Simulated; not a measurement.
## Run report: CH$_{7}$AlBNO$_{2}$, geometry relaxation (part 2 of 2)

CH$_{7}$AlBNO$_{2}$; RHF/def2-SVP. The run did not end well. It belongs to a series of runs on one base structure; here: end point B relaxed.

Geometry of the input (Å):
```
O  0.7402  -2.5958  -0.3248
C  -0.2175  -1.5209  -0.0442
O  -0.7849  -1.7304  1.2222
N  0.5535  -0.2106  -0.0993
B  -0.5023  0.9373  0.0357
Al 0.1992  2.9020  0.0679
H  0.8788  -2.5191  -1.3120
H  1.0745  -0.6170  0.7038
H  0.0138  -1.7112  1.9150
H  0.9122  -0.1197  -1.0202
H  -1.6743  0.7576  0.2148
H  1.7817  3.1752  -0.0806
H  -0.8684  4.1296  0.2306
```

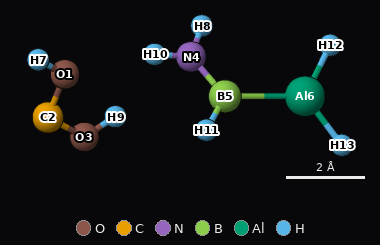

The geometry at step 29 of the log (ball-and-stick view, seen on its broad side; atoms are numbered from 1 in the order of the input).

```
Unfinished report: {"positions_ang":[[0.09437165516132344,-2.9157938807994195,-0.26886608880656754],[-0.3125970805697095,-3.0394402608588655,0.9754977602465139],[-0.2567706742469593,-1.880653547607917,1.537533315935494],[0.8522664444815976,0.35389178340277117,-0.5638564394138962],[-0.16127617538605138,1.322189203720719,-0.547639187385437],[0.05889831260855524,3.174813517305732,0.5658441077416463],[0.051712371736370784,-3.7614203784122497,-0.690979401728985],[1.7503721030848753,0.4868268726414912,-0.1434546695618306],[0.049698442170104,-1.189122217001881,0.9486854267888095],[0.8010202732743685,-0.476292868556196,-1.122487805841638],[-1.1544623313159184,1.0412077785069558,-1.1762937850291748],[1.4397738276900194,3.517670891166164,1.284579283015088],[-1.1064871686885764,4.243133106492701,0.7103474840399775]],"unchecked":["starts","cluster_reference","orbital_swaps","neighbouring_geometries","increment"],"mean_field":{"relativity":"none","state":{"energy":{"ev":-13942.82162137163,"hartree":-512.3892438014743},"converged":true,"gradient_ev":0.00008791766844254198,"stability":{"kind":"minimum","curvature_ev":21.757339055841985},"curvature_floor_ev":0.00030000000000000003,"spin_squared":3.907985046680551e-14},"others":[],"fillings":{"estimated":0,"unestimated":0,"tried":0,"untried":0,"excluded_magnetic_sites":0},"n_dropped_functions":0,"n_trapped_functions":0,"passes":{"evaluations":4,"products":33},"factors":{"origin":"Cholesky decomposition","count":1328,"bound_ev":0.0007559031018048297},"gradient_stop_ev":0.00009,"reference_kind":"stationary","symmetry":{"irreps":["A"],"axes":[[0.9974899017590455,-0.010708770459913145,0.06999441494838589],[0.009733564066975384,0.999850959808281,0.01425888849151799],[-0.07013667813123188,-0.013541802158366891,0.9974454701761994]],"occupied":[{"A":27},{"A":27}]},"held":{"pivots":1328,"left_out":8,"joined":0},"density_repulsion":{"missed_ev":0.000025391032321018893,"excess_ev":1.0680612890157453e-9,"most_excess_ev":0.0001458,"are_drawn_again":false,"n_first_factors":1328,"energy_change_ev":0.0,"n_dropped_ends":0}},"factors":{"origin":"Cholesky decomposition","count":1328,"bound_ev":0.0007559031018048297},"n_frozen":0,"n_occupied":[27,27],"n_virtual":[96,96],"reference":{"ev":-13942.82162137163,"hartree":-512.3892438014743},"total":{"ev":-13942.82162137163,"hartree":-512.3892438014743},"forces_ev_per_angstrom":[[0.004162665883918763,0.0020994307637054533,-0.009878194312774164],[-0.003714144000474133,0.016025560203724636,0.022135948676718243],[0.004199300071184488,-0.018257263826563706,-0.022110632226193947],[-0.009323733197635286,0.012011842883673459,0.0029973794284789456],[-0.013041031752188782,-0.01316705852881498,-0.019791491257482457],[-0.005102116388438819,0.0037899745001090997,0.015254762558229584],[0.0003756087056329468,0.004899313405208405,0.00384505253187871],[0.004272755300506633,0.003089443295892398,0.0020073583051918842],[-0.004082129765283282,-0.005099822406907475,0.006266992466917609],[-0.004754637775598028,-0.010788297388048394,-0.006194182167455207],[0.024535654082403983,0.006903430580172191,0.016321593906561023],[-0.005447280295433612,-0.0002554635053702066,-0.0059422632067124455],[0.007919089129479941,-0.0012510899750080666,-0.004912324707322353]],"charge_distribution":{"dipole_moment_e_ang":[0.4219926328316277,-0.1569540006258493,-0.6554277249133974],"mulliken_charges_e":[-0.32330794456130363,0.17449819532920952,-0.2904843416861862,-0.25397209083818684,-0.18441588784272334,0.7483021841062047,0.22337252493184323,0.14977344878306864,0.18849689018378268,0.15125573156527494,-0.07091765677259088,-0.2602021961271854,-0.2523988570711726],"lowdin_charges_e":[0.12271697641148993,-0.21571764915195146,0.160501871441328,0.2748576318577207,-0.35159436604842575,0.438590915616075,-0.031013925194643743,0.014061859720065129,-0.05877609999391842,0.001157117429592125,-0.043754925569418734,-0.15790694190993637,-0.1531224646079694]},"n_threads":2,"memory_gib":2.556818182580173,"seconds":{"hamiltonian":3.68630429,"orbitals":0.0,"second_order":0.0,"solver_start":0.0,"cycles":0.0,"cycle":0.0,"perturbative":0.0,"full_ci_increment":0.0,"forces":0.0}}
this run last wrote the structure of step 49 to [file]
Error: geometry relaxation did not converge after 50 steps: max|allowed force component| = 2.45e-2 eV/Å (threshold 2.0e-2). Raise `relax.max_steps` over both its present limit and 50, loosen `relax.f_tol`, or start from a geometry closer to equilibrium. Where this run's directory can be resumed (`checkpoint.write`), a resume goes on for up to `relax.max_steps` more
```

## Trajectory as extended XYZ (Å, eV, eV/Å), 8 of the 50 frames kept, from step=1 to step=50
```
13
Properties=species:S:1:pos:R:3:forces:R:3 step=1 energy=-13937.65637
O     0.7402   -2.5958   -0.3248    0.1477   2.7838  -1.4880
C    -0.2175   -1.5209   -0.0442   -4.1470  -3.7881  -3.2257
O    -0.7849   -1.7304    1.2222    5.5011   1.5701   0.9006
N     0.5535   -0.2106   -0.0993   -2.5597  -1.5849   3.4836
B    -0.5023    0.9373    0.0357    0.4603  -0.5599   0.6405
Al    0.1992    2.9020    0.0679    0.3001   1.7665  -0.1772
H     0.8788   -2.5191   -1.3120   -0.5461  -0.6898   2.8758
H     1.0745   -0.6170    0.7038    1.6954   2.5531  -1.0506
H     0.0138   -1.7112    1.9150   -2.9848  -0.5817  -1.8210
H     0.9122   -0.1197   -1.0202    1.5149  -0.3390  -0.0854
H    -1.6743    0.7576    0.2148    0.4272  -0.7188  -0.0862
H     1.7817    3.1752   -0.0806   -0.3597   0.0634   0.0645
H    -0.8684    4.1296    0.2306    0.5505  -0.4747  -0.0309
13
Properties=species:S:1:pos:R:3:forces:R:3 step=8 energy=-13940.46207
O     0.7510   -2.6713   -0.1626   -0.2660  -0.4570  -0.6800
C    -0.4052   -1.9618   -0.1277   -0.4087  -1.3926   0.8214
O    -0.7626   -1.9540    1.1609    0.3699   0.0795  -0.5276
N     0.4850   -0.0643   -0.1208    0.6598   1.0346  -0.0910
B    -0.4484    1.0935    0.0620   -0.0037  -0.1564  -0.1739
Al    0.1928    3.2154    0.0709    0.0641  -0.1552   0.2078
H     0.8040   -3.1483   -0.9920    0.0358   0.7093   0.5283
H     1.2408   -0.0343    0.5554   -0.0195   0.1056  -0.1649
H    -0.0574   -2.3422    1.6796   -0.2871   0.1309  -0.0622
H     0.9589   -0.0397   -1.0206   -0.2246   0.1055   0.3120
H    -1.6134    0.7986    0.1800    0.0858   0.0430  -0.0383
H     1.7369    3.5426   -0.1475   -0.0311   0.0497  -0.0557
H    -0.7758    4.4427    0.3714    0.0253  -0.0969  -0.0758
13
Properties=species:S:1:pos:R:3:forces:R:3 step=15 energy=-13942.39159
O     0.5429   -3.0837   -0.0490    0.3239  -0.0732  -0.3501
C    -0.7169   -2.7430    0.0659    0.0134  -0.0180   0.0368
O    -0.9018   -2.3489    1.2797    0.0966  -0.0116   0.1887
N     0.7942    0.4259   -0.1861   -0.2555  -0.6835  -1.9119
B    -0.3067    1.3063   -0.0775    0.1503  -0.1917  -0.0958
Al    0.1403    3.3869    0.3241   -0.0258   0.0031   0.0754
H     0.7359   -3.3606   -0.9377   -0.1989   0.0112   0.2781
H     1.7382    0.7445   -0.0384   -0.2813  -0.1850  -0.0959
H    -0.0883   -2.3667    1.7913   -0.2574   0.0159  -0.1512
H     0.7321   -0.3062   -0.9328    0.2167   0.9815   1.8519
H    -1.3759    0.8673   -0.4532    0.2203   0.1006   0.0501
H     1.6683    3.7774    0.0666    0.0018   0.0780   0.0794
H    -0.8560    4.5778    0.6561   -0.0040  -0.0273   0.0442
13
Properties=species:S:1:pos:R:3:forces:R:3 step=22 energy=-13942.74717
O     0.4398   -2.9556   -0.2143   -0.1448  -0.0262   0.0002
C    -0.7193   -3.2311    0.3499    0.1628   0.0557   0.0012
O    -0.8487   -2.4730    1.3847    0.1315   0.0526   0.0160
N     0.8557    0.4607   -0.3187   -0.0012  -0.0019  -0.0279
B    -0.1923    1.3818   -0.2651    0.0481   0.0023  -0.0530
Al    0.1676    3.4456    0.3050   -0.0125   0.0051   0.0078
H     0.5553   -3.5097   -0.9735   -0.0120   0.0017   0.0255
H     1.8125    0.7014   -0.1544   -0.0250  -0.0240   0.0466
H    -0.0945   -1.8958    1.5202   -0.1589  -0.0687  -0.0584
H     0.7358   -0.4902   -0.6099    0.0184   0.0289  -0.0060
H    -1.2811    0.9582   -0.5719   -0.0070  -0.0169   0.0519
H     1.6536    4.0269    0.3171    0.0018  -0.0026   0.0038
H    -0.9778    4.4578    0.7399   -0.0013  -0.0059  -0.0078
13
Properties=species:S:1:pos:R:3:forces:R:3 step=29 energy=-13942.78896
O     0.2949   -2.8500   -0.3538   -0.0897  -0.1241   0.0343
C    -0.5524   -3.2662    0.5663    0.0887   0.0635  -0.0623
O    -0.7229   -2.3153    1.4174    0.0774   0.1216   0.0094
N     0.9019    0.3983   -0.2952   -0.0033  -0.0492  -0.0389
B    -0.1589    1.3060   -0.2529   -0.0177   0.0043   0.0539
Al    0.1438    3.3719    0.3446   -0.0014   0.0154  -0.0107
H     0.4260   -3.5461   -0.9826    0.0083   0.0498   0.0070
H     1.8508    0.6489   -0.1036    0.0022  -0.0035   0.0144
H    -0.2169   -1.5267    1.2119   -0.0879  -0.1031   0.0186
H     0.8060   -0.5412   -0.6317    0.0158   0.0345  -0.0048
H    -1.2403    0.8587   -0.5556    0.0123   0.0066  -0.0274
H     1.6166    3.9805    0.4190   -0.0052  -0.0085   0.0082
H    -1.0420    4.3581    0.7253    0.0006  -0.0074  -0.0017
13
Properties=species:S:1:pos:R:3:forces:R:3 step=36 energy=-13942.80920
O     0.1724   -2.8487   -0.3803   -0.0379  -0.0614   0.0363
C    -0.4063   -3.2090    0.7473    0.0287   0.0392  -0.0357
O    -0.4720   -2.1779    1.5178    0.0528   0.0329  -0.0871
N     0.8654    0.3532   -0.3357    0.0371   0.0097   0.0003
B    -0.1537    1.3115   -0.3846   -0.0832  -0.0241   0.0082
Al    0.1153    3.3194    0.4078    0.0300  -0.0272   0.0058
H     0.2203   -3.5988   -0.9570   -0.0097   0.0420   0.0503
H     1.7856    0.5420    0.0108   -0.0412  -0.0087  -0.0279
H    -0.1072   -1.3849    1.1210   -0.0314  -0.0484   0.0405
H     0.7885   -0.5442   -0.7757    0.0033   0.0130   0.0089
H    -1.1901    0.9374   -0.8897    0.0850   0.0442   0.0091
H     1.5825    3.8868    0.6804   -0.0344  -0.0101  -0.0013
H    -1.0943    4.2903    0.7468    0.0010  -0.0011  -0.0073
13
Properties=species:S:1:pos:R:3:forces:R:3 step=43 energy=-13942.81948
O     0.0902   -2.8961   -0.3173   -0.0105  -0.0164   0.0199
C    -0.3270   -3.0969    0.9148    0.0123   0.0045  -0.0282
O    -0.2949   -1.9720    1.5415   -0.0057   0.0176   0.0118
N     0.8592    0.3434   -0.4775   -0.0137  -0.0129  -0.0014
B    -0.1452    1.3203   -0.5045    0.0387   0.0299  -0.0444
Al    0.0724    3.2263    0.5154    0.0308  -0.0074   0.0360
H     0.0640   -3.7171   -0.7867    0.0028   0.0049  -0.0038
H     1.7611    0.4892   -0.0690   -0.0173  -0.0179   0.0199
H     0.0047   -1.2420    0.9976    0.0038  -0.0074   0.0095
H     0.7967   -0.5114   -0.9978    0.0220   0.0346  -0.0126
H    -1.1313    1.0272   -1.1344   -0.0446  -0.0281   0.0155
H     1.4969    3.6840    1.0692   -0.0245  -0.0008  -0.0113
H    -1.1403    4.2219    0.7577    0.0059  -0.0005  -0.0110
13
Properties=species:S:1:pos:R:3:forces:R:3 step=50 energy=-13942.82054 accepted=F
O     0.1149   -2.9201   -0.2503    0.0025   0.0107  -0.0008
C    -0.3066   -3.0229    0.9913    0.0029   0.0153   0.0040
O    -0.2537   -1.8549    1.5339    0.0168   0.0121  -0.0405
N     0.8406    0.3592   -0.5977   -0.0039   0.0267   0.0072
B    -0.1764    1.3236   -0.5555   -0.0129  -0.0550   0.0448
Al    0.0532    3.1531    0.5928    0.0187   0.0972  -0.0503
H     0.0762   -3.7718   -0.6599   -0.0030  -0.0122   0.0013
H     1.7445    0.4901   -0.1890   -0.0039   0.0045   0.0072
H     0.0618   -1.1751    0.9351   -0.0184  -0.0257   0.0347
H     0.7830   -0.4681   -1.1595   -0.0064  -0.0135  -0.0258
H    -1.1794    1.0441   -1.1673    0.0159   0.0109  -0.0050
H     1.4130    3.4341    1.3819   -0.0568  -0.0125  -0.0018
H    -1.0645    4.2856    0.6532    0.0487  -0.0585   0.0248
```

## What the run reported

| quantity | value |
| --- | --- |
| outcome | not converged |
| hardware | 2 threads of AMD EPYC (Zen 3), 24 GiB of memory available, shared host |
| wall time | 4 min (CPU time 7.3 min) |
| peak memory | 0.29 GiB |

## Diagnosis

The run did not converge: “geometry relaxation did not converge after 50 steps: max|allowed force component| = 2.45e-2 eV/Å (threshold 2.0e-2). Raise `relax.max_steps` over both its present limit and 50, loosen `relax.f_tol`, or start from a geometry closer to equilibrium …” Its last values aren't those of a finished run.
